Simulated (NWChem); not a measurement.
# Run report: C$_{2}$HF$_{2}$O, energy and gradient calculation (part 1 of 2)

The run: energy and gradient calculation of C$_{2}$HF$_{2}$O, multiplicity 2. Method and program: PBE0/def2-SVP, UKS (NWChem 7.3.0).

The geometry comes from this level: GFN2-xTB.

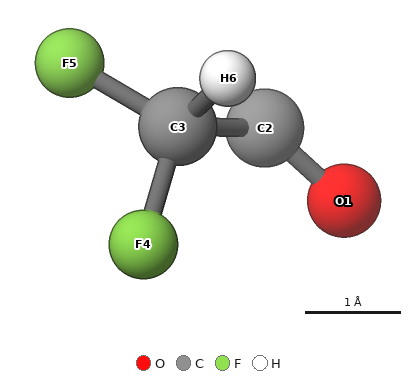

**Figure 1.** The structure (ball-and-stick view, seen at a tilt; atoms are numbered from 1 in the order of the input).

### The input
```
start struct
title "C2HF2O gradient"
memory total 2200 mb
charge 0

geometry units angstroms noautosym nocenter noautoz
 O        0.874420      -1.726950       0.579190
 C        0.910850      -0.610640       0.202210
 C       -0.196900       0.371530      -0.083060
 F       -1.316320      -0.218130      -0.568970
 F        0.178190       1.291610      -0.988950
 H       -0.450240       0.892590       0.859590
end

basis spherical bse
 * library def2-SVP
end

dft
 xc pbe0
 mult 2
 grid xfine
 convergence energy 1e-08
 iterations 100
 mulliken
 noprint "final vectors analysis"
end

task dft gradient
```

Machine: 1 thread of Intel Xeon @ 2.60GHz (Ice Lake), 24 GiB of memory available, shared host.

Run as:
```bash
nwchem struct.nw > struct.out
```

### The program's output
```
Northwest Computational Chemistry Package (NWChem) 7.3.0
             --------------------------------------------------------

           Job information
           ---------------

    nwchem branch   = 7.3.0
    use scalapack   = T
    input           = struct.nw
    prefix          = struct.
    data base       = ./struct.db
    status          = startup
    nproc           =        1

           Memory information
           ------------------

    heap     =     72089596 doubles =      550.0 Mbytes
    stack    =     72089601 doubles =      550.0 Mbytes
    global   =    144179200 doubles =     1100.0 Mbytes (distinct from heap & stack)
    total    =    288358397 doubles =     2200.0 Mbytes
    verify   = yes
    hardfail = no

           Directory information
           ---------------------

  0 permanent = .
  0 scratch   = .

                                NWChem Input Module
                                -------------------

                                  C2HF2O gradient
                                  ---------------

 Scaling coordinates for geometry "geometry" by  1.889725989
 (inverse scale =  0.529177249)

                             Geometry "geometry" -> ""
                             -------------------------

 Output coordinates in angstroms (scale by  1.889725989 to convert to a.u.)

  No.       Tag          Charge          X              Y              Z
 ---- ---------------- ---------- -------------- -------------- --------------
    1 O                    8.0000     0.87442000    -1.72695000     0.57919000
    2 C                    6.0000     0.91085000    -0.61064000     0.20221000
    3 C                    6.0000    -0.19690000     0.37153000    -0.08306000
    4 F                    9.0000    -1.31632000    -0.21813000    -0.56897000
    5 F                    9.0000     0.17819000     1.29161000    -0.98895000
    6 H                    1.0000    -0.45024000     0.89259000     0.85959000

      Atomic Mass
      -----------

      O                 15.994910
      C                 12.000000
      F                 18.998400
      H                  1.007825

 Effective nuclear repulsion energy (a.u.)     165.4372105313

            Nuclear Dipole moment (a.u.)
            ----------------------------
        X                 Y               Z
 ---------------- ---------------- ----------------
     1.1067180252    -8.8748146465   -14.7649393748

            XYZ format geometry
            -------------------
     6
 geometry
 O                     0.87442000    -1.72695000     0.57919000
 C                     0.91085000    -0.61064000     0.20221000
 C                    -0.19690000     0.37153000    -0.08306000
 F                    -1.31632000    -0.21813000    -0.56897000
 F                     0.17819000     1.29161000    -0.98895000
 H                    -0.45024000     0.89259000     0.85959000

 ==============================================================================
                                internuclear distances
 ------------------------------------------------------------------------------
       center one      |      center two      | atomic units |  angstroms
 ------------------------------------------------------------------------------
    2 C                |   1 O                |     2.22762  |     1.17881
    3 C                |   2 C                |     2.84913  |     1.50770
    4 F                |   3 C                |     2.56119  |     1.35533
    5 F                |   3 C                |     2.54087  |     1.34457
    6 H                |   3 C                |     2.09092  |     1.10647
 ------------------------------------------------------------------------------
                         number of included internuclear distances:          5
 ==============================================================================

 ==============================================================================
                                 internuclear angles
 ------------------------------------------------------------------------------
        center 1       |       center 2       |       center 3       |  degrees
 ------------------------------------------------------------------------------
    1 O                |   2 C                |   3 C                |   130.90
    2 C                |   3 C                |   4 F                |   113.03
    2 C                |   3 C                |   5 F                |   111.61
    2 C                |   3 C                |   6 H                |   108.29
    4 F                |   3 C                |   5 F                |   106.65
    4 F                |   3 C                |   6 H                |   108.74
    5 F                |   3 C                |   6 H                |   108.40
 ------------------------------------------------------------------------------
                            number of included internuclear angles:          7
 ==============================================================================

 Summary of "ao basis" -> "" (spherical)
 ------------------------------------------------------------------------------
       Tag                 Description            Shells   Functions and Types
 ---------------- ------------------------------  ------  ---------------------
 *                          def2-SVP                  on all atoms

                                 NWChem DFT Module
                                 -----------------

                                  C2HF2O gradient

                      Basis "ao basis" -> "ao basis" (spherical)
                      -----
  [basis functions not shown]

 Summary of "ao basis" -> "ao basis" (spherical)
 ------------------------------------------------------------------------------
       Tag                 Description            Shells   Functions and Types
 ---------------- ------------------------------  ------  ---------------------
 O                          def2-SVP                 6       14   3s2p1d
 C                          def2-SVP                 6       14   3s2p1d
 F                          def2-SVP                 6       14   3s2p1d
 H                          def2-SVP                 3        5   2s1p

 Summary of "ao basis" -> "ao basis" (spherical)
 ------------------------------------------------------------------------------
       Tag                 Description            Shells   Functions and Types
 ---------------- ------------------------------  ------  ---------------------
 O                          def2-SVP                 6       14   3s2p1d
 C                          def2-SVP                 6       14   3s2p1d
 F                          def2-SVP                 6       14   3s2p1d
 H                          def2-SVP                 3        5   2s1p

  Caching 1-el integrals
  itol2e modified to match energy
  convergence criterion.
  tol_rho modified to match energy
  convergence criterion.

            General Information
            -------------------
          SCF calculation type: DFT
          Wavefunction type:  spin polarized.
          No. of atoms     :     6
          No. of electrons :    39
           Alpha electrons :    20
            Beta electrons :    19
          Charge           :     0
          Spin multiplicity:     2
          Use of symmetry is: off; symmetry adaption is: off
          Maximum number of iterations: 100
          AO basis - number of functions:    75
                     number of shells:    33
          Convergence on energy requested:  1.00D-08
          Convergence on density requested:  1.00D-05
          Convergence on gradient requested:  5.00D-04

              XC Information
              --------------
                         PBE0 Method XC Functional
                     Hartree-Fock (Exact) Exchange  0.250
          PerdewBurkeErnzerhof Exchange Functional  0.750
            Perdew 1991 LDA Correlation Functional  1.000 local
           PerdewBurkeErnz. Correlation Functional  1.000 non-local

             Grid Information
             ----------------
          Grid used for XC integration:  xfine
          Radial quadrature: Mura-Knowles
          Angular quadrature: Lebedev.
          Tag              B.-S. Rad. Rad. Pts. Rad. Cut. Ang. Pts.
          ---              ---------- --------- --------- ---------
          O                   0.60      100           9.0      1454
          C                   0.70      100           8.0      1454
          F                   0.50      100           9.0      1454
          H                   0.35      100           8.0      1202
          Grid pruning is: on
          Number of quadrature shells:   600
          Spatial weights used:  Erf1

          Convergence Information
          -----------------------
          Convergence aids based upon iterative change in
          total energy or number of iterations.
          Levelshifting, if invoked, occurs when the
          HOMO/LUMO gap drops below (HL_TOL):  1.00D-02
          DIIS, if invoked, will attempt to extrapolate
          using up to (NFOCK): 10 stored Fock matrices.

                    Damping( 0%)  Levelshifting(0.5)       DIIS
                  --------------- ------------------- ---------------
          dE  on:    start            ASAP                start
          dE off:    2 iters        100 iters           100 iters

      Screening Tolerance Information
      -------------------------------
          Density screening/tol_rho:  1.00D-11
          AO Gaussian exp screening on grid/accAOfunc:  18
          CD Gaussian exp screening on grid/accCDfunc:  20
          XC Gaussian exp screening on grid/accXCfunc:  20
          Schwarz screening/accCoul:  1.00D-09

      Superposition of Atomic Density Guess
      -------------------------------------

 Sum of atomic energies:        -349.02507667

      Non-variational initial energy
      ------------------------------

 Total energy =    -350.603356
 1-e energy   =    -811.565654
 2-e energy   =     295.525088
 HOMO         =      -0.106353
 LUMO         =      -0.010873

   Time after variat. SCF:      0.1

     ---------------------------------------------
      Total Density - Mulliken Population Analysis
     ---------------------------------------------

    Atom       Charge   Shell Charges
 -----------   ------   -------------------------------------------------------
    1 O    8     8.54   1.99  1.13  0.66  2.98  1.76  0.02
    2 C    6     5.60   1.99  1.01  0.46  1.47  0.60  0.07
    3 C    6     5.06   1.99  0.88  0.17  1.43  0.49  0.10
    4 F    9     9.42   1.99  1.14  0.77  3.45  2.06  0.00
    5 F    9     9.42   1.99  1.14  0.77  3.45  2.06  0.00
    6 H    1     0.97   0.70  0.24  0.02

     --------------------------------------------
      Spin Density - Mulliken Population Analysis
     --------------------------------------------
```

Time and hardware: the NWChem run behind this (6 atoms in its input) took 45 s of wall time on one thread of Intel Xeon at 2.6 GHz (Ice Lake). The machine was shared, so the time is rough.
